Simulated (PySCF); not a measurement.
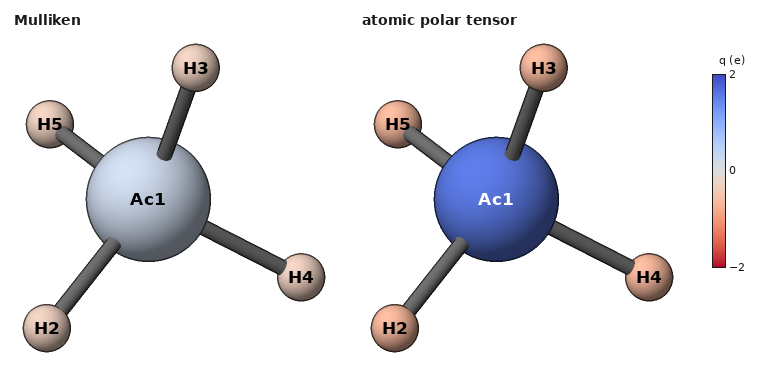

Atomic charges of one calculation by 2 schemes, on one colour scale. The species has charge −1 and is a spin singlet. The computed structure is the end point of a PBE0/RSC97/def2-TZVP with core potentials optimisation. Level of theory: PBE0/RSC97/def2-TZVP, core potentials on Ac (PySCF 2.14.0).

**Which scheme gives the most polar picture (largest mean size of the charges)?**

The atomic polar tensor charges are the largest in size here.

List the charges (e), one line for each set of equivalent atoms.

| atom | Mulliken | atomic polar tensor |
| --- | --- | --- |
| Ac1 | 0.22 | 1.57 |
| H2, H3, H4… | −0.31 | −0.64 |

The search tried a few shapes and spins; others may lie lower.

Timing: the PySCF run behind this (5 atoms in its input) needed 17 s of wall time on 4 threads (processor not recorded).
